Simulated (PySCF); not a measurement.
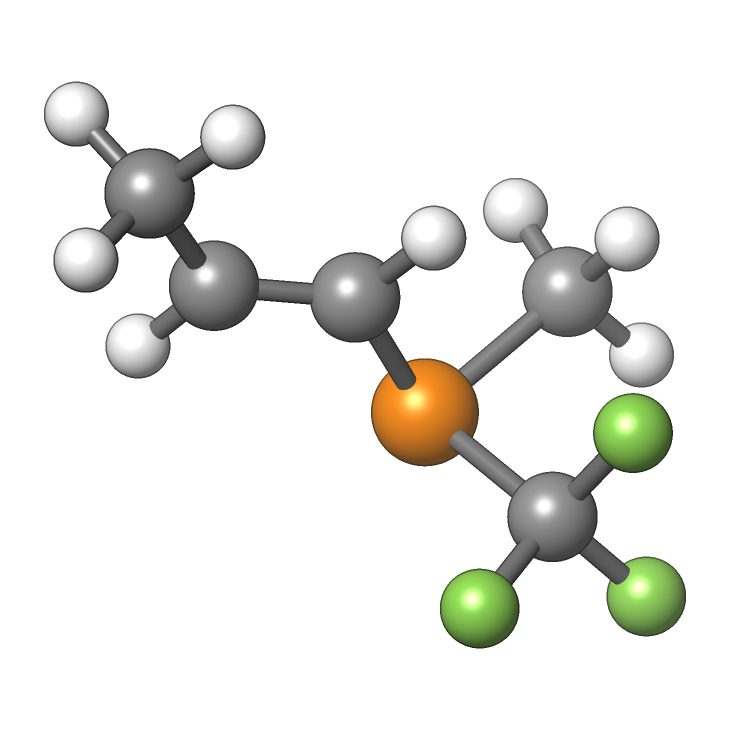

Ball-and-stick drawing of a structure. Every bond is drawn as one stick, whatever its order. Colours: carbon grey, phosphorus orange, fluorine green, hydrogen white.

Computed geometry: GFN2-xTB optimisation. No frequency run is at hand to confirm it as a minimum.

Identify the structure.

Formula C5H8F3P. As SMILES it reads `C/C=C/P(C)C(F)(F)F`. It has no ring. Among its groups: alkene, C–F bond. This geometry has C1 symmetry. Coordination: 3 C tetrahedral; 2 C trigonal planar; 1 P trigonal pyramidal.

More results for the same structure follow; atom numbers are the same in all pictures, views and colours differ.

**Shape**

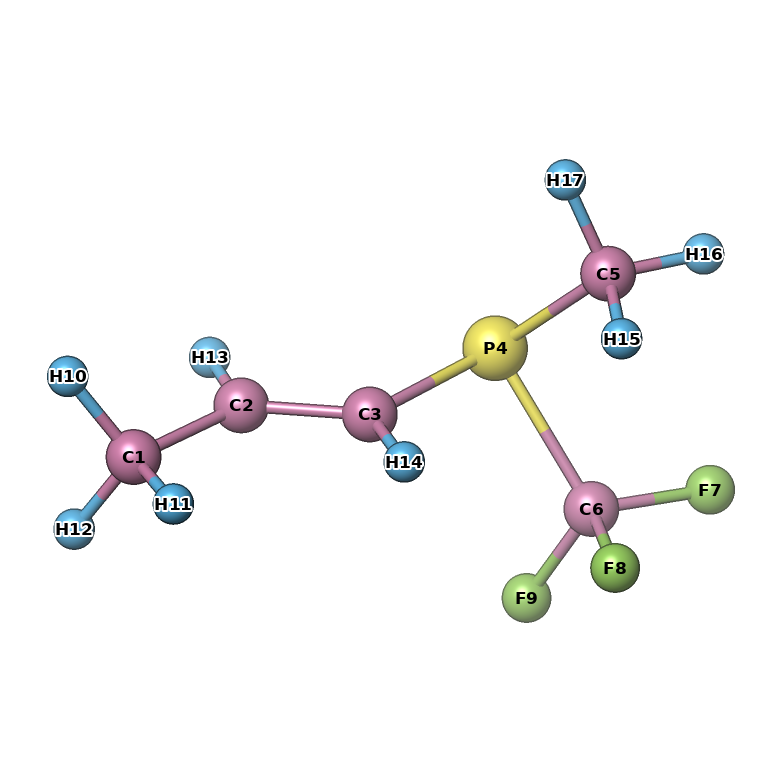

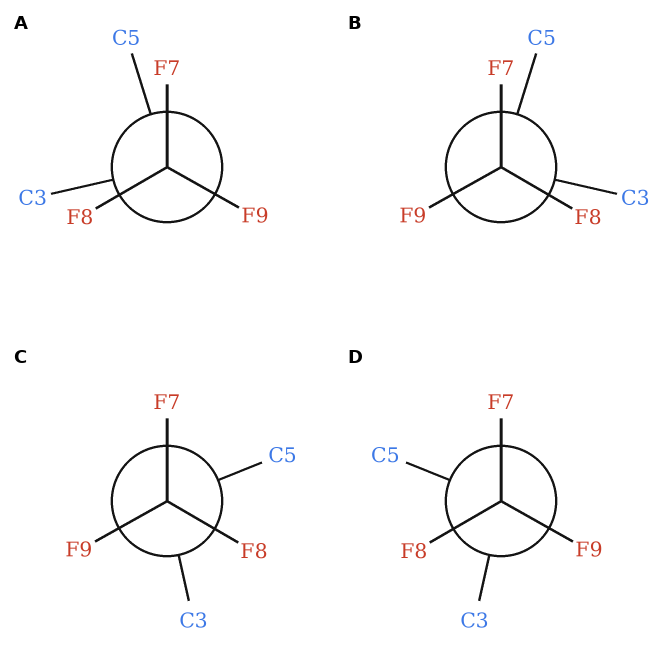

Depth is shown by fading: the farther an atom, the more it takes the colour of the background. Bonds that would overlap in a projection are set slightly apart. No frequency run is at hand to confirm it as a minimum.

Which Newman projection shows the view along C6–P4, with C6 in front?

Answer. D. The torsion angle F7–C6–P4–C5 is −68°, synclinal (gauche).

**Excitation**

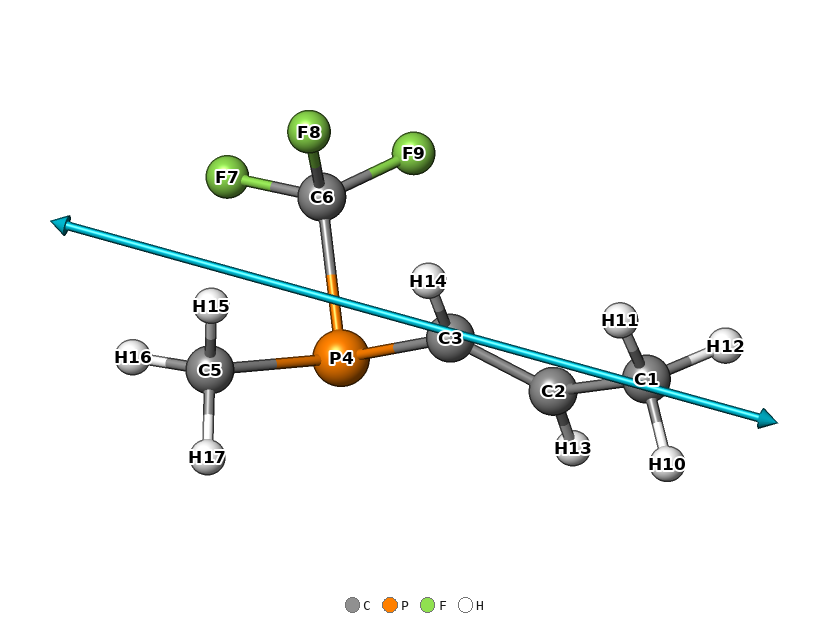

The double arrow shows the direction of the transition dipole to excited singlet state 5 (its length means nothing). No frequency run is at hand to confirm it as a minimum. Method: TDDFT PBE0/def2-SVPD, vertical, gas phase, core orbitals frozen in the response (PySCF 2.14.0).

How is the transition polarised?

Answer. Close to the long direction C1···F7.

Where does the transition lie, and how strong is it?

Answer. 7.19 eV (172 nm), oscillator strength 0.36, of mixed character, with the largest part HOMO−1 → LUMO+1 (weight 0.33); transition dipole 3.63 D.

**NMR shielding**

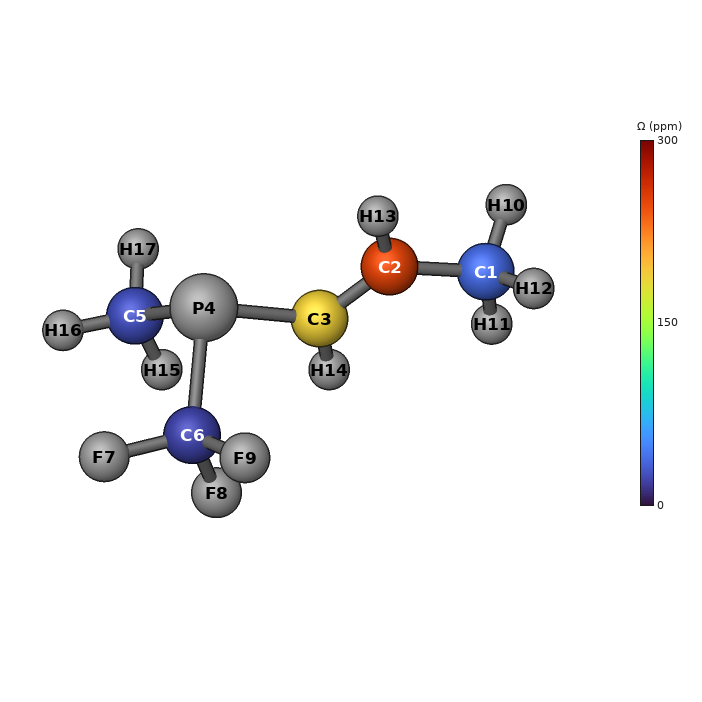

The C atoms are coloured by the span of their shielding tensor. No frequency run is at hand to confirm it as a minimum. Properties computed with GIAO PBE0/pcSseg-1 NMR shielding, non-relativistic, gas phase (PySCF 2.14.0). Principal shieldings σ11 ≤ σ22 ≤ σ33, span Ω = σ33 − σ11, skew κ = 3(σiso − σ22)/Ω.

Which C atom has the most anisotropic shielding?

Answer. C2, with a span of 250 ppm.

Give the shielding tensors of the C atoms.

```csv
atom,σ11,σ22,σ33,σiso,Ω,κ
C1,147.5,152.7,185.3,161.8,37.8,0.73
C2,−98.2,29.9,151.9,27.9,250.1,−0.02
C3,−50.6,69.8,136.9,52.0,187.6,−0.28
C5,162.1,172.5,189.0,174.5,26.8,0.23
C6,35.3,43.1,57.3,45.3,22.0,0.29
```

Shieldings and span in ppm.

**Polarisability**

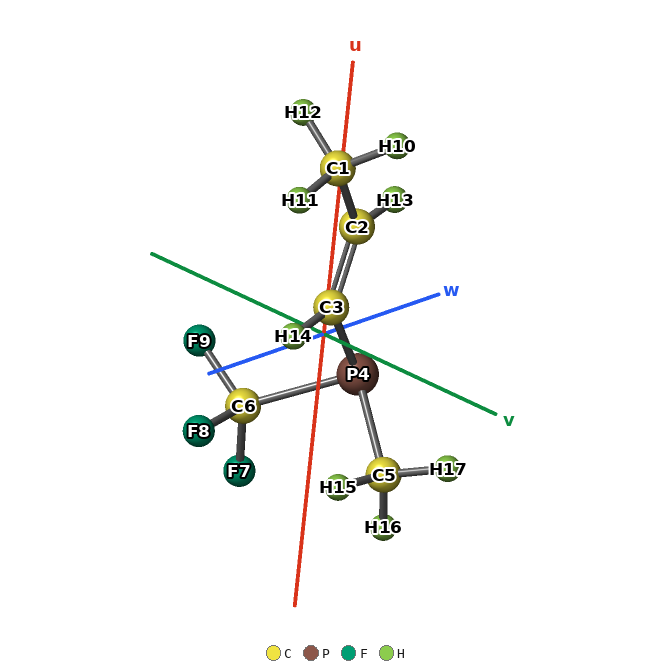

The lines u, v and w are the principal axes of the static dipole polarisability. No frequency run is at hand to confirm it as a minimum. Computed with PBE0/def2-SVPD (PySCF 2.14.0).

Along which axis is the molecule most polarisable, and along which least?

Answer. Most along u (close to the long direction C1···F7), least along w.

Give the three principal values.

Answer. u 117.4, v 80.5, w 76.3 bohr³; mean 91.4, anisotropy 39.2 bohr³.

The geometry is semi-empirical. Around P such bond lengths and angles can be off by a tenth of an ångström or more and by several degrees, and values that hang on the shape move with them.

Wall-clock times with 17 atoms in the input: PBE0/pcSseg-1 NMR shielding, 23 s; TDDFT PBE0/def2-SVPD, 38 s. They ran on one thread of Intel Xeon 6975P-C. This isn't a like-for-like benchmark. The hosts were shared with other jobs, which can slow a run.
